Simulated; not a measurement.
**Run report: ZnNH₅O₂, molecular dynamics (part 4 of 5)**

Continued. System: ZnNH₅O₂. Method: RKS PBE0-D4/def2-SVP. It belongs to a series of runs on one base structure; here: dynamics from the highest image of the converged band.

Geometry of the input (Å):
```
Zn -0.4336  0.1009  -0.6318
O  1.4720  0.2909  0.0395
O  -1.3308  0.6165  -2.0953
H  0.8411  -0.2452  0.8975
N  -0.3616  -0.7652  1.1382
H  1.9173  1.1091  0.2796
H  -0.7573  1.0444  -2.7388
H  -0.4331  -1.7787  1.2125
H  -0.9139  -0.3727  1.8986
```

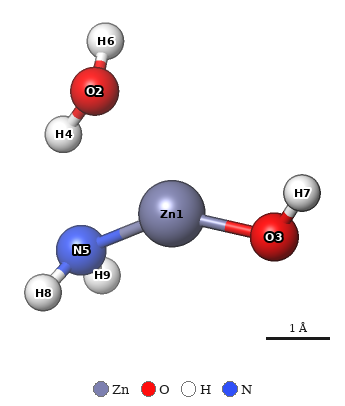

**Figure 1.** The geometry at step 114 of the log (ball-and-stick view, seen at a tilt; atoms are numbered from 1 in the order of the input).

## Trajectory as extended XYZ, continued
```
9
Properties=species:S:1:pos:R:3:forces:R:3 step=79 time_fs=39.5 energy=-54061.95016 temperature=107.5
Zn   -0.4303    0.0818   -0.6405   -0.3648  -0.2156   0.3802
O     1.6527    0.3283    0.0809    0.3960   0.4339  -1.0154
O    -1.4044    0.6141   -2.0403    0.3488   0.2677  -0.4107
H     1.1460   -0.0692    0.8196   -0.4929  -0.4804   0.9682
N    -0.4850   -0.7356    1.0942    0.6729   0.1624  -0.6321
H     2.0183    1.1630    0.3911   -0.0055   0.0390   0.0213
H    -0.9417    1.0580   -2.7647   -0.1128  -0.1505   0.2576
H    -0.5546   -1.7529    1.0585   -0.1983   0.1079   0.2199
H    -1.2125   -0.3672    1.6935   -0.2435  -0.1645   0.2109
9
Properties=species:S:1:pos:R:3:forces:R:3 step=81 time_fs=40.5 energy=-54061.95966 temperature=117.8
Zn   -0.4312    0.0806   -0.6398   -0.3422  -0.2029   0.3505
O     1.6581    0.3309    0.0797    0.2327   0.3317  -0.7111
O    -1.4043    0.6149   -2.0397    0.3771   0.2887  -0.4438
H     1.1579   -0.0576    0.8337   -0.4189  -0.4675   0.6823
N    -0.4872   -0.7350    1.0902    0.5409   0.2169  -0.4381
H     2.0273    1.1610    0.3961    0.0441   0.1102  -0.0358
H    -0.9399    1.0582   -2.7647   -0.1357  -0.1700   0.2905
H    -0.5673   -1.7510    1.0619   -0.1564   0.0647   0.1808
H    -1.2194   -0.3663    1.6891   -0.1417  -0.1718   0.1248
9
Properties=species:S:1:pos:R:3:forces:R:3 step=84 time_fs=42.0 energy=-54061.97036 temperature=129.3
Zn   -0.4327    0.0789   -0.6386   -0.2865  -0.1612   0.2795
O     1.6665    0.3350    0.0772   -0.2471   0.0332   0.1938
O    -1.4037    0.6164   -2.0393    0.2632   0.1601  -0.2286
H     1.1689   -0.0479    0.8652   -0.0753  -0.2276  -0.1880
N    -0.4900   -0.7339    1.0836    0.2706   0.3015  -0.0529
H     2.0417    1.1599    0.4027    0.0703   0.1317  -0.1354
H    -0.9394    1.0556   -2.7598   -0.0103  -0.0436   0.0835
H    -0.5891   -1.7472    1.0701   -0.0691  -0.0207   0.1011
H    -1.2316   -0.3681    1.6842    0.0842  -0.1734  -0.0530
9
Properties=species:S:1:pos:R:3:forces:R:3 step=86 time_fs=43.0 energy=-54061.95924 temperature=117.2
Zn   -0.4337    0.0777   -0.6377   -0.2520  -0.1277   0.2209
O     1.6720    0.3379    0.0756   -0.5062  -0.0994   0.7624
O    -1.4032    0.6176   -2.0393    0.1401   0.0275  -0.0062
H     1.1748   -0.0446    0.8852    0.1293  -0.0665  -0.7264
N    -0.4915   -0.7328    1.0791    0.1205   0.2817   0.1795
H     2.0522    1.1608    0.4056    0.0491   0.0798  -0.2034
H    -0.9394    1.0532   -2.7552    0.1221   0.0866  -0.1311
H    -0.6045   -1.7449    1.0769    0.0027  -0.0495   0.0381
H    -1.2392   -0.3714    1.6806    0.1943  -0.1325  -0.1336
9
Properties=species:S:1:pos:R:3:forces:R:3 step=89 time_fs=44.5 energy=-54061.93727 temperature=93.3
Zn   -0.4354    0.0758   -0.6364   -0.2278  -0.0847   0.1276
O     1.6796    0.3420    0.0741   -0.6546  -0.1355   1.1982
O    -1.4022    0.6193   -2.0392    0.0523  -0.0737   0.1670
H     1.1864   -0.0405    0.9013    0.2660   0.0578  -1.1234
N    -0.4937   -0.7310    1.0727    0.0161   0.0880   0.3968
H     2.0686    1.1633    0.4062   -0.0063  -0.0275  -0.2726
H    -0.9369    1.0513   -2.7511    0.2231   0.1861  -0.2962
H    -0.6274   -1.7421    1.0876    0.1211  -0.0227  -0.0649
H    -1.2469   -0.3783    1.6728    0.2100   0.0122  -0.1324
9
Properties=species:S:1:pos:R:3:forces:R:3 step=91 time_fs=45.5 energy=-54061.93644 temperature=92.3
Zn   -0.4365    0.0746   -0.6354   -0.2354  -0.0655   0.0665
O     1.6842    0.3446    0.0740   -0.5971  -0.0839   1.1285
O    -1.4015    0.6204   -2.0390    0.1179  -0.0189   0.0799
H     1.1971   -0.0373    0.8992    0.2324   0.0454  -1.0488
N    -0.4951   -0.7296    1.0687    0.0254  -0.1106   0.4484
H     2.0795    1.1647    0.4034   -0.0311  -0.0649  -0.2751
H    -0.9327    1.0522   -2.7517    0.1646   0.1327  -0.2081
H    -0.6414   -1.7406    1.0940    0.1960   0.0202  -0.1329
H    -1.2496   -0.3830    1.6660    0.1273   0.1454  -0.0583
9
Properties=species:S:1:pos:R:3:forces:R:3 step=94 time_fs=47.0 energy=-54061.94586 temperature=102.3
Zn   -0.4383    0.0727   -0.6340   -0.2752  -0.0480  -0.0214
O     1.6904    0.3485    0.0750   -0.2948   0.0841   0.4494
O    -1.4002    0.6221   -2.0387    0.3272   0.1689  -0.2266
H     1.2167   -0.0320    0.8784   -0.0237  -0.1376  -0.4132
N    -0.4972   -0.7278    1.0633    0.0881  -0.3718   0.4530
H     2.0953    1.1659    0.3945   -0.0279  -0.0303  -0.2005
H    -0.9239    1.0554   -2.7556   -0.0357  -0.0504   0.0954
H    -0.6587   -1.7379    1.1012    0.2776   0.0564  -0.2162
H    -1.2516   -0.3871    1.6551   -0.0356   0.3287   0.0802
9
Properties=species:S:1:pos:R:3:forces:R:3 step=96 time_fs=48.0 energy=-54061.94099 temperature=97.0
Zn   -0.4395    0.0714   -0.6331   -0.3078  -0.0365  -0.0796
O     1.6943    0.3512    0.0761    0.0080   0.2470  -0.2814
O    -1.3992    0.6233   -2.0386    0.4394   0.2655  -0.3837
H     1.2299   -0.0298    0.8588   -0.3060  -0.3483   0.2562
N    -0.4985   -0.7268    1.0601    0.1050  -0.4455   0.4674
H     2.1056    1.1662    0.3860   -0.0077   0.0337  -0.1106
H    -0.9182    1.0572   -2.7575   -0.1412  -0.1439   0.2508
H    -0.6670   -1.7354    1.1034    0.2994   0.0355  -0.2478
H    -1.2532   -0.3861    1.6486   -0.0891   0.3926   0.1287
9
Properties=species:S:1:pos:R:3:forces:R:3 step=99 time_fs=49.5 energy=-54061.92347 temperature=78.1
Zn   -0.4414    0.0695   -0.6317   -0.3370  -0.0044  -0.1721
O     1.7002    0.3554    0.0773    0.3201   0.3865  -1.1658
O    -1.3971    0.6254   -2.0389    0.4479   0.2568  -0.3637
H     1.2435   -0.0334    0.8356   -0.6129  -0.5525   1.0226
N    -0.5004   -0.7260    1.0559    0.0448  -0.3668   0.5645
H     2.1208    1.1675    0.3716    0.0102   0.1136   0.0428
H    -0.9121    1.0574   -2.7559   -0.1379  -0.1341   0.2343
H    -0.6741   -1.7313    1.1024    0.2773  -0.0558  -0.2471
H    -1.2570   -0.3776    1.6410   -0.0126   0.3568   0.0846
9
Properties=species:S:1:pos:R:3:forces:R:3 step=101 time_fs=50.5 energy=-54061.92715 temperature=82.0
Zn   -0.4428    0.0683   -0.6308   -0.3304   0.0318  -0.2383
O     1.7044    0.3586    0.0772    0.2229   0.2500  -1.1943
O    -1.3954    0.6270   -2.0394    0.3466   0.1521  -0.1868
H     1.2457   -0.0420    0.8313   -0.5264  -0.4188   0.9750
N    -0.5016   -0.7258    1.0536   -0.0223  -0.2342   0.6594
H     2.1311    1.1696    0.3624   -0.0061   0.1163   0.1314
H    -0.9097    1.0559   -2.7520   -0.0292  -0.0322   0.0645
H    -0.6755   -1.7291    1.0988    0.2329  -0.1226  -0.2158
H    -1.2598   -0.3677    1.6370    0.1120   0.2577   0.0049
9
Properties=species:S:1:pos:R:3:forces:R:3 step=104 time_fs=52.0 energy=-54061.93916 temperature=94.9
Zn   -0.4449    0.0664   -0.6296   -0.2809   0.1012  -0.3359
O     1.7108    0.3635    0.0760   -0.2747  -0.2170  -0.5174
O    -1.3925    0.6296   -2.0403    0.1555  -0.0335   0.1226
H     1.2406   -0.0613    0.8406   -0.0538   0.1231   0.2181
N    -0.5034   -0.7257    1.0510   -0.0556  -0.0568   0.7530
H     2.1462    1.1747    0.3510   -0.0777   0.0280   0.2138
H    -0.9062    1.0535   -2.7456    0.1673   0.1452  -0.2311
H    -0.6736   -1.7281    1.0896    0.1449  -0.1571  -0.1365
H    -1.2616   -0.3485    1.6310    0.2749   0.0668  -0.0867
9
Properties=species:S:1:pos:R:3:forces:R:3 step=106 time_fs=53.0 energy=-54061.93147 temperature=86.5
Zn   -0.4463    0.0651   -0.6288   -0.2350   0.1465  -0.3909
O     1.7149    0.3666    0.0747   -0.5900  -0.4934  -0.0066
O    -1.3904    0.6313   -2.0409    0.1064  -0.0799   0.1970
H     1.2358   -0.0735    0.8505    0.2491   0.4807  -0.3174
N    -0.5047   -0.7257    1.0499    0.0128  -0.0177   0.7352
H     2.1555    1.1785    0.3458   -0.1405  -0.0657   0.2338
H    -0.9022    1.0533   -2.7437    0.2150   0.1858  -0.2982
H    -0.6705   -1.7293    1.0817    0.0841  -0.1124  -0.0719
H    -1.2598   -0.3347    1.6260    0.2983  -0.0437  -0.0810
9
Properties=species:S:1:pos:R:3:forces:R:3 step=109 time_fs=54.5 energy=-54061.91310 temperature=66.5
Zn   -0.4486    0.0633   -0.6277   -0.1799   0.1933  -0.4457
O     1.7204    0.3708    0.0727   -0.8153  -0.6779   0.4072
O    -1.3871    0.6338   -2.0415    0.2213   0.0258   0.0125
H     1.2336   -0.0825    0.8589    0.4749   0.7609  -0.7373
N    -0.5066   -0.7258    1.0492    0.2488  -0.0865   0.5688
H     2.1667    1.1829    0.3423   -0.2103  -0.1754   0.2344
H    -0.8926    1.0562   -2.7458    0.0919   0.0745  -0.1108
H    -0.6645   -1.7327    1.0689   -0.0024   0.0251   0.0289
H    -1.2519   -0.3149    1.6174    0.1710  -0.1397   0.0419
9
Properties=species:S:1:pos:R:3:forces:R:3 step=111 time_fs=55.5 energy=-54061.91146 temperature=64.7
Zn   -0.4501    0.0621   -0.6271   -0.1675   0.2047  -0.4614
O     1.7235    0.3730    0.0717   -0.7906  -0.6513   0.3832
O    -1.3848    0.6355   -2.0419    0.3584   0.1503  -0.2007
H     1.2375   -0.0798    0.8562    0.4622   0.7426  -0.7069
N    -0.5076   -0.7259    1.0492    0.4468  -0.1613   0.3976
H     2.1717    1.1838    0.3428   -0.2172  -0.1860   0.2297
H    -0.8849    1.0592   -2.7488   -0.0510  -0.0506   0.0991
H    -0.6604   -1.7349    1.0605   -0.0575   0.1124   0.0929
H    -1.2445   -0.3033    1.6120    0.0165  -0.1608   0.1664
9
Properties=species:S:1:pos:R:3:forces:R:3 step=114 time_fs=57.0 energy=-54061.92255 temperature=76.6
Zn   -0.4525    0.0604   -0.6263   -0.1897   0.1959  -0.4577
O     1.7272    0.3757    0.0706   -0.4984  -0.3975  -0.1116
O    -1.3808    0.6381   -2.0427    0.4814   0.2599  -0.3884
H     1.2511   -0.0632    0.8405    0.1885   0.4031  -0.1915
N    -0.5086   -0.7263    1.0498    0.6739  -0.1787   0.1663
H     2.1756    1.1821    0.3475   -0.1593  -0.0943   0.2193
H    -0.8745    1.0625   -2.7511   -0.1774  -0.1574   0.2777
H    -0.6555   -1.7361    1.0498   -0.1361   0.1517   0.1742
H    -1.2334   -0.2888    1.6071   -0.1829  -0.1827   0.3117
9
Properties=species:S:1:pos:R:3:forces:R:3 step=116 time_fs=58.0 energy=-54061.92357 temperature=77.7
Zn   -0.4541    0.0593   -0.6258   -0.2197   0.1814  -0.4428
O     1.7293    0.3772    0.0698   -0.1634  -0.1040  -0.6667
O    -1.3778    0.6401   -2.0435    0.4510   0.2319  -0.3422
H     1.2629   -0.0468    0.8271   -0.1457   0.0126   0.3908
N    -0.5086   -0.7267    1.0503    0.7172  -0.0780   0.0958
H     2.1761    1.1797    0.3534   -0.0921   0.0081   0.1990
H    -0.8695    1.0630   -2.7496   -0.1452  -0.1269   0.2254
H    -0.6537   -1.7352    1.0446   -0.1813   0.1006   0.2132
H    -1.2279   -0.2812    1.6074   -0.2208  -0.2258   0.3277
9
Properties=species:S:1:pos:R:3:forces:R:3 step=119 time_fs=59.5 energy=-54061.91040 temperature=63.6
Zn   -0.4565    0.0576   -0.6253   -0.2535   0.1657  -0.4141
O     1.7323    0.3794    0.0678    0.2601   0.2865  -1.2811
O    -1.3729    0.6433   -2.0451    0.2649   0.0697  -0.0717
H     1.2768   -0.0231    0.8155   -0.5906  -0.5032   1.0793
N    -0.5079   -0.7273    1.0512    0.6197   0.1838   0.1463
H     2.1755    1.1765    0.3655   -0.0025   0.1327   0.1254
H    -0.8642    1.0618   -2.7438    0.0446   0.0371  -0.0514
H    -0.6544   -1.7322    1.0407   -0.2222  -0.0379   0.2425
H    -1.2235   -0.2742    1.6135   -0.1204  -0.3344   0.2248
9
Properties=species:S:1:pos:R:3:forces:R:3 step=121 time_fs=60.5 energy=-54061.91460 temperature=68.2
Zn   -0.4582    0.0566   -0.6250   -0.2528   0.1664  -0.3954
O     1.7345    0.3810    0.0655    0.2448   0.3156  -1.1073
O    -1.3694    0.6455   -2.0463    0.1333  -0.0402   0.1083
H     1.2797   -0.0126    0.8196   -0.5940  -0.5606   0.9785
N    -0.5068   -0.7277    1.0519    0.5026   0.3268   0.2454
H     2.1749    1.1757    0.3753    0.0197   0.1498   0.0434
H    -0.8605    1.0612   -2.7402    0.1745   0.1457  -0.2343
H    -0.6574   -1.7305    1.0410   -0.2201  -0.1075   0.2415
H    -1.2221   -0.2734    1.6205   -0.0078  -0.3960   0.1200
9
Properties=species:S:1:pos:R:3:forces:R:3 step=123 time_fs=61.5 energy=-54061.93079 temperature=85.7
Zn   -0.4599    0.0556   -0.6247   -0.2313   0.1754  -0.3770
O     1.7368    0.3828    0.0626   -0.0160   0.1650  -0.4541
O    -1.3658    0.6477   -2.0473    0.0796  -0.0787   0.1651
H     1.2770   -0.0073    0.8329   -0.3460  -0.3846   0.4107
N    -0.5054   -0.7277    1.0528    0.3954   0.3629   0.3484
H     2.1745    1.1764    0.3854    0.0040   0.1044  -0.0577
H    -0.8551    1.0619   -2.7388    0.2206   0.1814  -0.2942
H    -0.6625   -1.7298    1.0436   -0.1875  -0.1155   0.2240
H    -1.2208   -0.2763    1.6285    0.0813  -0.4104   0.0348
9
Properties=species:S:1:pos:R:3:forces:R:3 step=126 time_fs=63.0 energy=-54061.93823 temperature=93.9
Zn   -0.4626    0.0541   -0.6245   -0.1793   0.1929  -0.3428
O     1.7401    0.3856    0.0578   -0.4936  -0.1038   0.6997
O    -1.3603    0.6509   -2.0488    0.1895   0.0307  -0.0350
H     1.2679   -0.0054    0.8578    0.1216  -0.0299  -0.6176
N    -0.5027   -0.7274    1.0546    0.3059   0.1844   0.4418
H     2.1738    1.1790    0.3992   -0.0570  -0.0200  -0.2090
H    -0.8434    1.0660   -2.7415    0.0897   0.0671  -0.1018
H    -0.6734   -1.7305    1.0514   -0.0838  -0.0118   0.1673
H    -1.2174   -0.2879    1.6412    0.1068  -0.3097  -0.0026
9
Properties=species:S:1:pos:R:3:forces:R:3 step=128 time_fs=64.0 energy=-54061.92983 temperature=84.9
Zn   -0.4644    0.0531   -0.6244   -0.1511   0.1984  -0.3114
O     1.7420    0.3875    0.0551   -0.6956  -0.2054   1.1860
O    -1.3565    0.6530   -2.0498    0.3195   0.1518  -0.2497
H     1.2626   -0.0050    0.8685    0.3135   0.1047  -1.0438
N    -0.5007   -0.7271    1.0562    0.2926  -0.0274   0.4490
H     2.1727    1.1807    0.4061   -0.0849  -0.0756  -0.2781
H    -0.8343    1.0698   -2.7448   -0.0563  -0.0564   0.1056
H    -0.6818   -1.7313    1.0586    0.0079   0.0829   0.1107
H    -1.2138   -0.2995    1.6497    0.0543  -0.1730   0.0318
9
Properties=species:S:1:pos:R:3:forces:R:3 step=131 time_fs=65.5 energy=-54061.93081 temperature=86.1
Zn   -0.4671    0.0518   -0.6243   -0.1455   0.1883  -0.2487
O     1.7441    0.3900    0.0524   -0.7605  -0.2437   1.2647
O    -1.3504    0.6564   -2.0516    0.4235   0.2527  -0.4327
H     1.2604   -0.0026    0.8657    0.3503   0.0944  -1.0943
N    -0.4973   -0.7266    1.0591    0.2847  -0.3031   0.4159
H     2.1697    1.1819    0.4115   -0.0651  -0.0439  -0.2951
H    -0.8219    1.0741   -2.7475   -0.1786  -0.1588   0.2764
H    -0.6940   -1.7309    1.0713    0.1412   0.1492   0.0076
H    -1.2078   -0.3194    1.6631   -0.0500   0.0649   0.1064
9
Properties=species:S:1:pos:R:3:forces:R:3 step=133 time_fs=66.5 energy=-54061.94544 temperature=102.0
Zn   -0.4690    0.0509   -0.6243   -0.1687   0.1699  -0.1976
O     1.7449    0.3915    0.0515   -0.6342  -0.1853   0.8832
O    -1.3460    0.6589   -2.0530    0.3772   0.2203  -0.3842
H     1.2630    0.0001    0.8508    0.2043  -0.0511  -0.7348
N    -0.4948   -0.7265    1.0614    0.2448  -0.3753   0.4069
H     2.1668    1.1822    0.4115   -0.0171   0.0451  -0.2496
H    -0.8156    1.0752   -2.7462   -0.1382  -0.1262   0.2206
H    -0.7006   -1.7289    1.0800    0.2073   0.1071  -0.0628
H    -1.2042   -0.3322    1.6732   -0.0754   0.1955   0.1184
9
Properties=species:S:1:pos:R:3:forces:R:3 step=136 time_fs=68.0 energy=-54061.95502 temperature=112.4
Zn   -0.4718    0.0496   -0.6243   -0.2222   0.1351  -0.1123
O     1.7455    0.3936    0.0510   -0.2032   0.0703  -0.1515
O    -1.3391    0.6628   -2.0557    0.1709   0.0578  -0.1183
H     1.2697    0.0025    0.8173   -0.2287  -0.4288   0.2350
N    -0.4907   -0.7268    1.0654    0.1087  -0.2947   0.4543
H     2.1624    1.1836    0.4074    0.0482   0.1804  -0.1370
H    -0.8082    1.0751   -2.7409    0.0648   0.0367  -0.0539
H    -0.7066   -1.7244    1.0917    0.2585  -0.0569  -0.1501
H    -1.2000   -0.3478    1.6903    0.0029   0.3000   0.0338
9
Properties=species:S:1:pos:R:3:forces:R:3 step=138 time_fs=69.0 energy=-54061.94492 temperature=101.6
Zn   -0.4737    0.0488   -0.6244   -0.2483   0.1158  -0.0542
O     1.7457    0.3950    0.0507    0.1004   0.2746  -0.8066
O    -1.3343    0.6654   -2.0576    0.0337  -0.0477   0.0532
H     1.2721   -0.0004    0.7964   -0.5027  -0.6490   0.8459
N    -0.4879   -0.7273    1.0685   -0.0019  -0.1780   0.5077
H     2.1599    1.1866    0.4028    0.0480   0.2039  -0.0623
H    -0.8028    1.0751   -2.7376    0.1984   0.1413  -0.2295
H    -0.7077   -1.7218    1.0978    0.2666  -0.1734  -0.1866
H    -1.1973   -0.3547    1.7023    0.1059   0.3124  -0.0676
9
Properties=species:S:1:pos:R:3:forces:R:3 step=141 time_fs=70.5 energy=-54061.94874 temperature=105.9
Zn   -0.4767    0.0476   -0.6245   -0.2423   0.1040   0.0275
O     1.7460    0.3974    0.0493    0.1303   0.2756  -0.9826
O    -1.3271    0.6694   -2.0603   -0.0013  -0.0620   0.0653
H     1.2667   -0.0164    0.7805   -0.4612  -0.5535   0.9712
N    -0.4837   -0.7282    1.0737   -0.1075  -0.0639   0.5369
H     2.1569    1.1945    0.3950   -0.0329   0.1065   0.0223
H    -0.7911    1.0778   -2.7369    0.2177   0.1510  -0.2456
H    -0.7044   -1.7212    1.1036    0.2616  -0.2427  -0.2016
H    -1.1910   -0.3595    1.7187    0.2356   0.2848  -0.1935
9
Properties=species:S:1:pos:R:3:forces:R:3 step=143 time_fs=71.5 energy=-54061.96667 temperature=125.3
Zn   -0.4787    0.0468   -0.6245   -0.2054   0.1075   0.0778
O     1.7464    0.3993    0.0476   -0.1720   0.0098  -0.5581
O    -1.3223    0.6719   -2.0621    0.1004   0.0307  -0.0997
H     1.2575   -0.0338    0.7815   -0.1252  -0.1861   0.5211
N    -0.4809   -0.7289    1.0777   -0.0960  -0.0820   0.4772
H     2.1546    1.2011    0.3900   -0.1112  -0.0039   0.0613
H    -0.7807    1.0814   -2.7393    0.0984   0.0531  -0.0817
H    -0.6991   -1.7236    1.1051    0.2544  -0.1879  -0.1849
H    -1.1842   -0.3593    1.7275    0.2566   0.2588  -0.2130
9
Properties=species:S:1:pos:R:3:forces:R:3 step=146 time_fs=73.0 energy=-54061.97254 temperature=131.9
Zn   -0.4818    0.0456   -0.6246   -0.1255   0.1172   0.1531
O     1.7467    0.4019    0.0445   -0.7001  -0.4870   0.1834
O    -1.3150    0.6759   -2.0649    0.2858   0.1924  -0.3847
H     1.2426   -0.0619    0.7905    0.3967   0.4234  -0.2585
N    -0.4769   -0.7301    1.0842    0.0599  -0.2143   0.2444
H     2.1490    1.2108    0.3836   -0.1995  -0.1324   0.1079
H    -0.7638    1.0873   -2.7438   -0.1156  -0.1189   0.2051
H    -0.6867   -1.7302    1.1041    0.2285  -0.0061  -0.1235
H    -1.1695   -0.3544    1.7371    0.1699   0.2256  -0.1273
```

The PBE0-D4/def2-SVP dynamics run behind this (9 atoms in its input) took 8.9 min of wall time on 2 threads of Intel Xeon at 2.7 GHz, with a peak memory of 0.23 GiB. Launch command: `dft run input.yaml --threads 2 --pin off --max-ram 3072MiB --backend cpu --events-out ev --progress --plain --runs-dir out`. The host was shared with other jobs. The program was a development build.
